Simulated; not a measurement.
# Single-point calculation of Ag6PdRh3 (part 1 of 2)

System: Ag6PdRh3 (P1, 20 atoms in the cell).
Method: DFT, PBE, plane waves, PAW, no spin polarisation.

The structure was built on a prototype by a generator; it need not be a known phase. Figures and captions count atoms from 1; the log counts them from 0 in places.

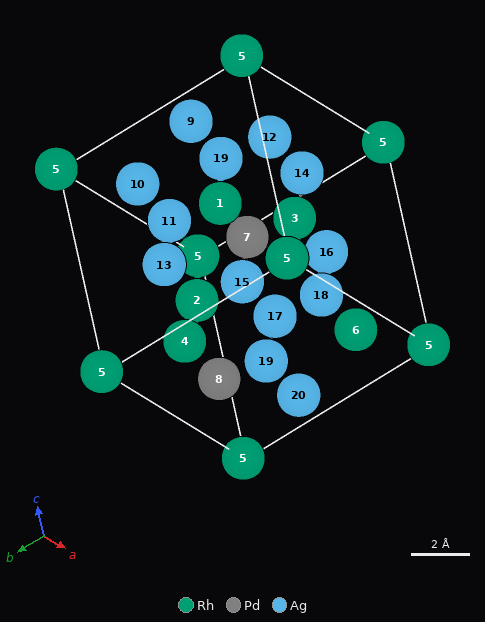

Fig. 1: The input geometry (spheres-only view of the cell of the calculation, seen at an oblique angle; atoms are numbered from 1 in the order of the input). An atom can appear more than once, as a periodic image.

Results in brief:

| quantity | value |
| --- | --- |
| outcome | converged |
| space group (tolerance 0.01 Å) | P1 (1) |
| electrons treated | 366 |
| free energy | −143445.9822 eV |
| Fermi energy | 17.812 eV |
| gap on the k-point mesh | none (metallic) |
| pressure | 0.27 GPa |
| largest force (length of the vector) | 0.120 eV/Å |
| hardware | 4 threads of Intel Xeon @ 2.90GHz (Ice Lake), 192 GiB of memory available, shared host |
| wall time | 3 min (CPU time 12 min) |
| peak memory | 4.6 GiB |

Remarks:

Settings chosen away from the usual ones: scf.algorithm set to density_mixing.

Input:
```yaml
crystal:
  lattice:
    - [-5.88552, 4.228612, 1.976231]
    - [5.898409, 4.24745, -1.97524]
    - [-1.960096, -4.241997, -5.896692]
  atoms:
    - { symbol: Rh, position: [0.1947099721, 0.3826739111, 0.574156946] }
    - { symbol: Rh, position: [0.7086922916, 0.8945437185, 0.6018744761] }
    - { symbol: Rh, position: [0.2852067716, 0.0980559333, 0.380963525] }
    - { symbol: Rh, position: [0.4142277089, 0.8251621968, 0.235251547] }
    - { symbol: Rh, position: [0.9849953934, 0.0026344051, 0.0014482053] }
    - { symbol: Rh, position: [0.9122239074, 0.2897415005, 0.2057238977] }
    - { symbol: Pd, position: [0.6439733892, 0.5504191444, 0.694728341] }
    - { symbol: Pd, position: [0.842759175, 0.9498720122, 0.302869812] }
    - { symbol: Ag, position: [0.0537016572, 0.3526084816, 0.9028524746] }
    - { symbol: Ag, position: [0.1054446452, 0.7021083412, 0.8115071166] }
    - { symbol: Ag, position: [0.5476959958, 0.8469056118, 0.9007794718] }
    - { symbol: Ag, position: [0.1490396873, 0.0509888435, 0.6965665273] }
    - { symbol: Ag, position: [0.2502642348, 0.7458600411, 0.499700586] }
    - { symbol: Ag, position: [0.5993423323, 0.1972024119, 0.7942177814] }
    - { symbol: Ag, position: [0.3563681273, 0.4549766957, 0.2972846308] }
    - { symbol: Ag, position: [0.7556133959, 0.2553150249, 0.5044370161] }
    - { symbol: Ag, position: [0.8033952145, 0.5956896292, 0.3972255028] }
    - { symbol: Ag, position: [0.4510838792, 0.148675091, 0.1005737672] }
    - { symbol: Ag, position: [0.4953506064, 0.5060497772, 0.9941619766] }
    - { symbol: Ag, position: [0.9480811841, 0.6509949906, 0.1003078426] }
basis:
  ecutwfc: 420
kpoints:
  mp_grid: { grid: [6, 6, 5] }
hamiltonian:
  xc: pbe
scf:
  occupations: { method: gaussian, width: 0.1 }
  algorithm: density_mixing
output:
  forces: true
  eigenvalues: true
  stress: true
```

Command:
```bash
dft run input.yaml --threads 4 --pin off --max-ram 9216MiB --backend cpu --events-out ev --progress --plain --runs-dir out
```

The program's output:
```
Engine: dft, x86_64-unknown-linux-gnu
Pseudopotentials: kind: paw
Pseudopotential: Rh, paw, valence charge 17, recommended cutoff 420 eV (normal), Rh.paw
Pseudopotential: Pd, paw, valence charge 18, recommended cutoff 420 eV (normal), Pd.paw
Pseudopotential: Ag, paw, valence charge 19, recommended cutoff 420 eV (normal), Ag.paw
Functional definition: PBE
  parameter kappa = 0.804
  parameter beta = 0.06672455060314922
  exchange = pbe_x(kappa = kappa, mu = beta*pi^2/3)
  correlation = pbe_c(beta = beta)
Crystal: 20 atoms, lattice volume = 327.176 Å³
Basis set: ecut = 420 eV, 6431 PW (Γ), exchange–correlation on 108×108×108 points (8 copies of the dense FFT grid, shifted against one another)
Bands: 220, of which v1, the nominal top of the filled ones, is band 183 counted from 1 (182 counted from 0)
Symmetry: 1 space group operations
Space group: P1 (ITA 1), of the structure as read, at distance tolerance 6.9e-5 Å
k-points: 92 of 180 (time reversal used)
Non-local potential: Rh, projectors of the file, l = 0: 3, l = 1: 2, l = 2: 2, l = 3: 1
Non-local potential: Pd, projectors of the file, l = 0: 2, l = 1: 2, l = 2: 2, l = 3: 1
Non-local potential: Ag, projectors of the file, l = 0: 3, l = 1: 2, l = 2: 2, l = 3: 1
PAW form: soft (Blöchl's): semilocal exchange-correlation on the pseudo side does not see the compensation charge
PAW one-centre angular grid: Rh, 590 points (default); XC on 64 Gauss nodes
PAW one-centre angular grid: Pd, 590 points (default); XC on 64 Gauss nodes
PAW one-centre angular grid: Ag, 590 points (default); XC on 64 Gauss nodes
Initial density: superposition of atomic densities (neutral atoms: chi_scale 0, normalization atom), corrected by the library's trained network
Initial wavefunctions: pseudopotential atomic-orbital guess
Functional: x = pbe(κ = 0.804, μ = 0.2195149727645171), c = pbe(β = 0.06672455060314922)
SCF iter   1: F=—  HF=-143446.005701 eV  |F-HF|=—  |Δ(HF+E_count)|=         —  Δρ=1.18e-2  dr2=3.08e-1  ethr=1.77e-3  ⟨swp⟩=4.3  Hψ=59565  notcnv=0  defer=1436
preconditioner: auto → Kerker (q_TF=auto, 2.780 Å⁻¹)  [metal: Δε(μ)=0.003 eV  Ē_g=9.050 eV  σ=0.100 eV  W_gap=0.01  n_scr=134 (ndim 8)  ℏωp=29.5 eV  f_vac=0.000  D(μ)=21.31/eV (n_scr^D=224)]
SCF iter   2: F=—  HF=-143445.987854 eV  |F-HF|=—  |Δ(HF+E_count)|=   1.78e-2  Δρ=4.35e-3  dr2=6.33e-2  ethr=8.43e-5  ⟨swp⟩=1.0  Hψ=23276  notcnv=0  defer=1664
SCF iter   3: F=—  HF=-143445.982876 eV  |F-HF|=—  |Δ(HF+E_count)|=   4.98e-3  Δρ=1.21e-3  dr2=5.75e-3  ethr=1.73e-5  ⟨swp⟩=2.0  Hψ=19126  notcnv=0  defer=1664
SCF iter   4: F=—  HF=-143445.982602 eV  |F-HF|=—  |Δ(HF+E_count)|=   2.73e-4  Δρ=3.46e-4  dr2=5.34e-4  ethr=1.57e-6  ⟨swp⟩=2.4  Hψ=25055  notcnv=0  defer=1664
SCF iter   5: F=—  HF=-143445.982551 eV  |F-HF|=—  |Δ(HF+E_count)|=   5.10e-5  Δρ=9.41e-5  dr2=8.01e-5  ethr=1.46e-7  ⟨swp⟩=1.7  Hψ=23477  notcnv=0  defer=1664
SCF iter   6: F=—  HF=-143445.982226 eV  |F-HF|=—  |Δ(HF+E_count)|=   3.25e-4  Δρ=3.60e-5  dr2=8.79e-6  ethr=2.19e-8  ⟨swp⟩=2.4  Hψ=29055  notcnv=0  defer=1664
SCF iter   7: F=—  HF=-143445.982225 eV  |F-HF|=—  |Δ(HF+E_count)|=   1.58e-6  Δρ=1.52e-5  dr2=1.10e-6  ethr=2.40e-9  ⟨swp⟩=2.0  Hψ=27176  notcnv=0  defer=1664
SCF iter   8: F=—  HF=-143445.982225 eV  |F-HF|=—  |Δ(HF+E_count)|=   1.81e-7  Δρ=5.12e-6  dr2=1.12e-7  ethr=3.00e-10  ⟨swp⟩=2.0  Hψ=29880  notcnv=0  defer=1664
SCF iter   9: F=-143445.982225 eV  HF=-143445.982225 eV  |F-HF|=6.29e-9  |Δ(HF+E_count)|=   1.92e-8  Δρ=1.90e-6  dr2=1.10e-8  ethr=2.73e-11  ⟨swp⟩=8.6  Hψ=87207  notcnv=0
SCF 1 converged in 9 iterations: F = -143445.982225 eV  dr2 = 1.10e-8
  greatest PAW one-centre occupation: 1.000 electrons in one spin orbital (limit 2), on the Ag atom at site 10 (counted from 0), in its partial waves of l = 0
```

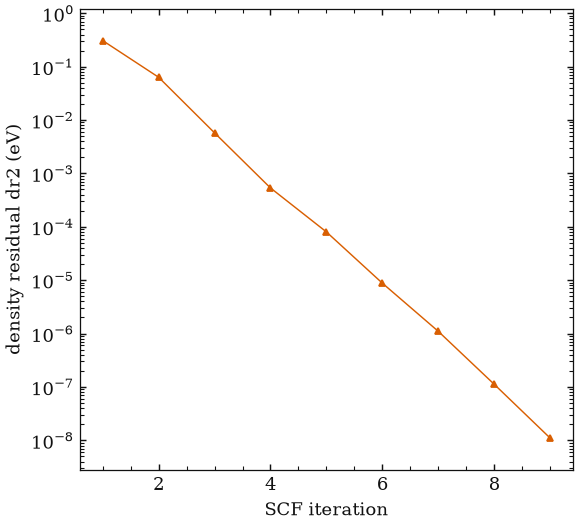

Fig. 2: Convergence of the self-consistent field: density residual dr2 against the SCF iteration. The residual falls at every step.

```
SCF converged after 9 iterations
Free energy (F): -143445.982225 eV
Harris-Foulkes:  -143445.982225 eV  (|F-HF|=6.29e-9)
Internal energy: -143445.867567 eV  (E = F + TS)
E sigma→0 (E₀):  -143445.924896 eV
Entropy (-TS):   -0.114658 eV (-5.733 meV/atom)
Fermi energy:    17.811619 eV
--- Per-component energies (eV) ---
  E_band       = -3860.087224
  E_kinetic    = 10791.761930
  E_local      = -40256.620499  (includes V_loc(G=0)·N_el)
  E_nonlocal   = 3535.789771
  E_hartree    = 17101.733155
  E_xc         = -3882.314846
  E_vxc        = -4906.802648  (∫ρ·V_xc dr)
  E_paw        = -75849.212097  (= ΣΔE_a)
  E_vpaw       = -7227.688071  (= ΣTr[D̂ρ^β])
  E_aug_tail   = 0.009469  (compensation charges beyond the density's cutoff)
  E_ewald      = -54887.014451
  E_smearing   = -0.114658  (= −TS)
  E_closure    = -0.000000  (closes the sum)
  Σ components = -143445.982225   (vs F -143445.982225, Δ=0.00e0)
--- Forces (eV/Å), atoms counted from 1 ---
  atom   1  Rh    -0.00557612    -0.02931600     0.09470142
  atom   2  Rh     0.05018541    -0.00292458    -0.04010607
  atom   3  Rh     0.04481681    -0.04459512    -0.10240112
  atom   4  Rh    -0.06607441     0.07201757     0.00087838
  atom   5  Rh    -0.08744135    -0.02489977     0.04320183
  atom   6  Rh     0.01537407    -0.02721332     0.02400093
  atom   7  Pd     0.02024654     0.00893333     0.01038401
  atom   8  Pd    -0.04377573     0.01118715    -0.02592719
  atom   9  Ag     0.00260964     0.02787223    -0.00245502
  atom  10  Ag     0.02425512     0.01248489     0.05082066
  atom  11  Ag     0.05105555    -0.03667258     0.00964209
  atom  12  Ag    -0.03024461    -0.02873932    -0.02649463
  atom  13  Ag     0.00988659     0.00584149    -0.03050046
  atom  14  Ag     0.00556881     0.00512163    -0.01624231
  atom  15  Ag    -0.00660856     0.01439080     0.00051768
  atom  16  Ag     0.00571145    -0.01186647    -0.01420967
  atom  17  Ag     0.01335771     0.02137612     0.00420532
  atom  18  Ag     0.02966723     0.02766632     0.04152144
  atom  19  Ag    -0.02286902     0.00955723    -0.02111935
  atom  20  Ag    -0.01013632    -0.01021209    -0.00040952
  max |Σ_I F_I| component: 9.49e-6 eV/Å
--- Stress (GPa, compression-positive) ---
        0.793896       0.031711      -0.159195
        0.031711      -0.822736       0.121095
       -0.159194       0.121096       0.830588
  P = ⅓ Tr σ = 0.2672 GPa (2.672 kbar)
--- Band table (eV; the first three rows and the last of 92) ---
  k-point 0: bands = ["-73.9139", "-73.8893", "-73.8795", "-73.8714", "-73.8654", "-73.8632", "-73.8611", "-73.8450", "-73.8414", "-73.8382", "-73.8283", "-73.8022", "-66.2288", "-66.1042", "-60.1262", "-60.1042", "-60.0029", "-59.9675", "-59.8811", "-59.8439", "-37.4439", "-37.4277", "-37.4205", "-37.4153", "-37.4081", "-37.3922", "-37.3830", "-37.3812", "-37.3741", "-37.3633", "-37.3610", "-37.3549", "-37.3490", "-37.3465", "-37.3455", "-37.3409", "-37.3344", "-37.3287", "-37.3260", "-37.3238",
      "-37.3206", "-37.3150", "-37.3118", "-37.3078", "-37.3044", "-37.3020", "-37.2971", "-37.2940", "-37.2894", "-37.2855", "-37.2814", "-37.2796", "-37.2704", "-37.2672", "-37.2617", "-37.2583", "-32.0105", "-31.9579", "-31.9160", "-31.8901", "-31.8368", "-31.7984", "-28.2758", "-28.2300", "-28.1815", "-28.1529", "-28.0214", "-27.9276", "-27.9021", "-27.8745", "-27.8595", "-27.8505", "-27.8314", "-27.8096", "-27.7398", "-27.7204", "-27.7009", "-27.6980", "-27.6657", "-27.6628",
      "10.5311", "11.8979", "11.9935", "12.2520", "12.2882", "12.2963", "12.3091", "12.3495", "12.4004", "12.4561", "12.4867", "12.4931", "12.5617", "12.5908", "12.6137", "12.6508", "12.6910", "12.7143", "12.7335", "12.7957", "12.8656", "12.9337", "12.9759", "13.0091", "13.0275", "13.0720", "13.1009", "13.1297", "13.1797", "13.2092", "13.2564", "13.2787", "13.3465", "13.4110", "13.4590", "13.4941", "13.5394", "13.5666", "13.6588", "13.7007",
      "13.7482", "13.7690", "13.8313", "13.8423", "13.8995", "13.9217", "13.9665", "14.0320", "14.0488", "14.0830", "14.1305", "14.2081", "14.2444", "14.2554", "14.2826", "14.3645", "14.4501", "14.4757", "14.5043", "14.6221", "14.6766", "14.7010", "14.8066", "14.8315", "14.9210", "14.9468", "14.9947", "15.0352", "15.1308", "15.2210", "15.2637", "15.3644", "15.4146", "15.4397", "15.5299", "15.5683", "15.6366", "15.7257", "15.7658", "15.8232",
      "15.9169", "15.9635", "16.0278", "16.1347", "16.2448", "16.3397", "16.4116", "16.5172", "16.5816", "16.6763", "16.7337", "16.8321", "16.9381", "16.9965", "17.1467", "17.2362", "17.3927", "17.4261", "17.5083", "17.5956", "17.6811", "17.7526", "17.9000", "17.9536", "18.1193", "18.1821", "18.2267", "18.2619", "18.2681", "18.3680", "18.4184", "18.5075", "18.5336", "19.4435", "21.6943", "21.8024", "22.2314", "22.3438", "24.9302", "24.9690",
      "25.0348", "25.2221", "25.2502", "26.0416", "26.1366", "26.1983", "26.2338", "26.3654", "26.4393", "26.4683", "26.4826", "26.5387", "26.7198", "26.7715", "26.8048", "26.9034", "27.0327", "27.0856", "27.1701", "27.3143"]
```
